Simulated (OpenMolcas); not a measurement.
Multiconfigurational calculation, with input and output: Nb³⁺ complex

Nb³⁺ with 6 ligands (F; octahedron, 2.03 Å), neutralised by 6 outer point charges of +0.5 e, whose field is part of the energies. Computed at this level: state-averaged SS-CASPT2, IPEA shift 0.25, imaginary shift 0.1 hartree, closed shells 4s 4p of the metal and the valence shells of the ligands correlated, active space 2 electrons in the shell 4d, basis ANO-RCC-VTZP on the metal and ANO-RCC-VDZP on the ligands, DKH2 scalar Hamiltonian, spin-orbit coupling by RASSI with atomic mean-field integrals (OpenMolcas).

## The input
```
&GATEWAY
Coord
7

Nb 0.0 0.0 0.0
F 2.030000 0.000000 0.000000
F 0.000000 2.030000 0.000000
F -2.030000 0.000000 0.000000
F 0.000000 -2.030000 0.000000
F 0.000000 0.000000 2.030000
F 0.000000 0.000000 -2.030000
Basis=Nb.ANO-RCC-VTZP,F.ANO-RCC-VDZP
Group=XYZ
NoMove
AngMom=0.0 0.0 0.0
AMFI
RICD
XField
3 Angstrom 0
5.230000 0.000000 0.000000 0.500000
0.000000 5.230000 0.000000 0.500000
0.000000 0.000000 5.230000 0.500000
&SEWARD
&RASSCF
FileOrb=start.orb
Symmetry=1
Spin=3
nActEl=2 0 0
Inactive=24 24
Ras2=5 0
CIRoot=10 10 1
SDav=10
CIMx=300
Iter=150 100
PrWF=0.3
OrbListing=Nothing
MaxOrb=0
LevShft=1.0
>>> COPY $Project.JobIph JOB001
&RASSCF
FileOrb=start.orb
Symmetry=1
Spin=1
nActEl=2 0 0
Inactive=24 24
Ras2=5 0
CIRoot=15 15 1
SDav=15
CIMx=300
Iter=150 100
PrWF=0.3
OrbListing=Nothing
MaxOrb=0
LevShft=1.0
>>> COPY $Project.JobIph JOB002
&RASSI
NrOfJobIphs=2 10 15
1 2 3 4 5 6 7 8 9 10
1 2 3 4 5 6 7 8 9 10 11 12 13 14 15
IphNames
JOB001
JOB002
EJob
SpinOrbit
DIPRint=1.0
SOCoupling=1000.0
Subsets=2
Property=9
'ANGMOM' 1 'ANGMOM' 2 'ANGMOM' 3 'MLTPL  1' 1 'MLTPL  1' 2 'MLTPL  1' 3
'AMFI' 1 'AMFI' 2 'AMFI' 3
SOProperty=3
'ANGMOM' 1 'ANGMOM' 2 'ANGMOM' 3
>>> COPY JOB001 $Project.JobIph
&CASPT2
Multistate=10 1 2 3 4 5 6 7 8 9 10
NoMult
Frozen=11 9
IPEA=0.25
Imaginary=0.1
MaxIter=60
WThr=0.0 0.3 0.05
PrWF=0.5
NoMix
>>> COPY JOB002 $Project.JobIph
&CASPT2
Multistate=15 1 2 3 4 5 6 7 8 9 10 11 12 13 14 15
NoMult
Frozen=11 9
IPEA=0.25
Imaginary=0.1
MaxIter=60
WThr=0.0 0.3 0.05
PrWF=0.5
NoMix
```

The file start.orb holds starting orbitals from an earlier step. A driver script formed the levels outside the program, from RASSI's spin-orbit matrix and the CASPT2 energies (for multi-state variants, the effective Hamiltonian), averaged over the components of each term or state. The log and the time are those of the CASPT2 step.

Hardware: 1 thread of Arm Neoverse V2, 24 GiB of memory available, shared host.

Launched with:
```bash
OMP_NUM_THREADS=1 MOLCAS_MEM=2457 MOLCAS_PROJECT=a pymolcas a.inp > a.log  # once for each step of the input, in one work folder
```

## Output (extracts)
```
--- CASPT2 ---
Orbital specifications:
      -----------------------

      Symmetry species                           1   2
                                                ag  au
      Frozen orbitals                           11   9
      Inactive orbitals                         13  15
      Active orbitals                            5   0
      Secondary orbitals                        49  50
      Deleted orbitals                           0   0
      Number of basis functions                 78  74
Type of calculation                        SS-CASPT2
      Fock operator                              state-specific
      IPEA shift                                 0.25
      Real shift                                 0.00
      Imaginary shift                            0.10
      The input orbitals will be transformed to quasi-canonical
Reference energy:       -4415.1759829855
      E2 (Non-variational):      -1.6564197650
      Shift correction:          -0.0012025622
      E2 (Variational):          -1.6576223272
      Total energy:           -4416.8336053128
      Residual norm:              0.0000003017
      Reference weight:           0.71287
      Contributions to the CASPT2 correlation energy
      Active & Virtual Only:         -0.0054725018
      One Inactive Excited:          -0.1233306635
      Two Inactive Excited:          -1.5276165998
Reference energy:       -4415.1759829855
      E2 (Non-variational):      -1.6564797982
      Shift correction:          -0.0012029504
      E2 (Variational):          -1.6576827486
      Total energy:           -4416.8336657341
      Residual norm:              0.0000003039
      Reference weight:           0.71285
      Contributions to the CASPT2 correlation energy
      Active & Virtual Only:         -0.0054729145
      One Inactive Excited:          -0.1233903950
      Two Inactive Excited:          -1.5276164887
::    CASPT2 Root  1     Total energy:  -4416.83360531
::    CASPT2 Root  2     Total energy:  -4416.83366573
::    CASPT2 Root  3     Total energy:  -4416.83354142
::    CASPT2 Root  4     Total energy:  -4416.72028894
::    CASPT2 Root  5     Total energy:  -4416.72024836
::    CASPT2 Root  6     Total energy:  -4416.72037982
::    CASPT2 Root  7     Total energy:  -4416.69222005
::    CASPT2 Root  8     Total energy:  -4416.69221400
::    CASPT2 Root  9     Total energy:  -4416.69221564
::    CASPT2 Root 10     Total energy:  -4416.60049720
--- CASPT2 ---
Orbital specifications:
      -----------------------

      Symmetry species                           1   2
                                                ag  au
      Frozen orbitals                           11   9
      Inactive orbitals                         13  15
      Active orbitals                            5   0
      Secondary orbitals                        49  50
      Deleted orbitals                           0   0
      Number of basis functions                 78  74
Type of calculation                        SS-CASPT2
      Fock operator                              state-specific
      IPEA shift                                 0.25
      Real shift                                 0.00
      Imaginary shift                            0.10
      The input orbitals will be transformed to quasi-canonical
Reference energy:       -4415.1296845469
      E2 (Non-variational):      -1.6693815498
      Shift correction:          -0.0012420041
      E2 (Variational):          -1.6706235538
      Total energy:           -4416.8003081007
      Residual norm:              0.0000008498
      Reference weight:           0.70990
      Contributions to the CASPT2 correlation energy
      Active & Virtual Only:         -0.0112009974
      One Inactive Excited:          -0.1265091964
      Two Inactive Excited:          -1.5316713560
Reference energy:       -4415.1296845411
      E2 (Non-variational):      -1.6693539487
      Shift correction:          -0.0012409811
      E2 (Variational):          -1.6705949297
      Total energy:           -4416.8002794709
      Residual norm:              0.0000008450
      Reference weight:           0.70993
      Contributions to the CASPT2 correlation energy
      Active & Virtual Only:         -0.0112009321
      One Inactive Excited:          -0.1264530771
      Two Inactive Excited:          -1.5316999394
::    CASPT2 Root  1     Total energy:  -4416.80030810
::    CASPT2 Root  2     Total energy:  -4416.80027947
::    CASPT2 Root  3     Total energy:  -4416.80064226
::    CASPT2 Root  4     Total energy:  -4416.80065961
::    CASPT2 Root  5     Total energy:  -4416.80064514
::    CASPT2 Root  6     Total energy:  -4416.75582857
::    CASPT2 Root  7     Total energy:  -4416.69199778
::    CASPT2 Root  8     Total energy:  -4416.69190253
::    CASPT2 Root  9     Total energy:  -4416.69199913
::    CASPT2 Root 10     Total energy:  -4416.68621449
::    CASPT2 Root 11     Total energy:  -4416.68625746
::    CASPT2 Root 12     Total energy:  -4416.68623187
::    CASPT2 Root 13     Total energy:  -4416.58885397
::    CASPT2 Root 14     Total energy:  -4416.58885775
::    CASPT2 Root 15     Total energy:  -4416.55883661
```

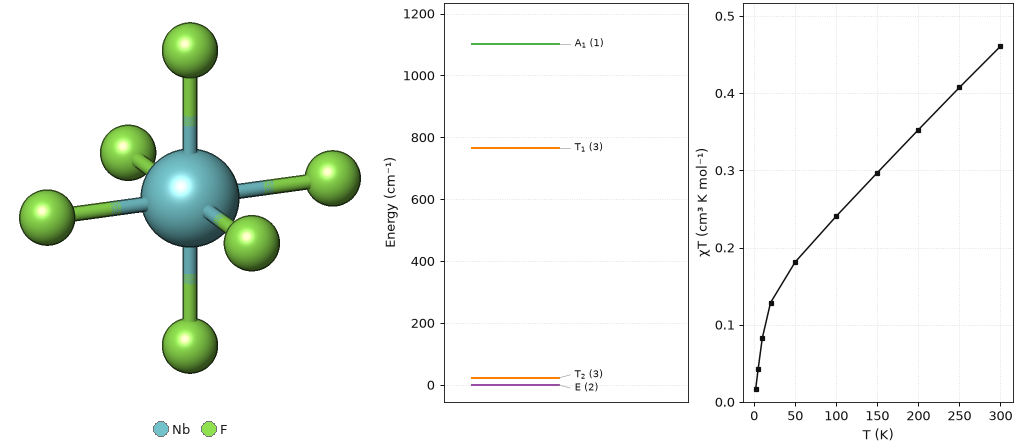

Nb³⁺ (4d²) with 6 ligands, F⁻, at 2.03 Å (arrangement: octahedron, Oh), neutralised by outer point charges of +0.5 e, and its levels and susceptibility. Labels give the representation in O, Td, D4 or D3 as the site allows (double group for half-integer spin) where it could be assigned and, in brackets, the degeneracy; spin-free states, where drawn, share the zero of the spin-orbit levels. Powder susceptibility by Van Vleck's formula. The ground level is E, doubly degenerate, 100 % from states of spin multiplicity 3. Its principal g values are all close to zero. The next level lies at 23 cm⁻¹ (T₂). χT is 0.0173 cm³ K mol⁻¹ at 2 K and 0.461 at 300 K, an effective moment of 1.92 μB.

## Summary

| quantity | value |
| --- | --- |
| outcome | converged |
| energy of the lowest spin-free term | −4416.83360 hartree |
| energy of the lowest spin-orbit level | −4416.83556 hartree |
| CASPT2 correlation energy | −1.6576 hartree |
| largest spread among components of a term | 28.9 cm⁻¹ |
| lowest reference weight | 0.679 |
| wall time | 80 s |
| peak memory | 0.4 GiB |

## Remarks

Caveats: distances are set from ionic radii, not optimised.
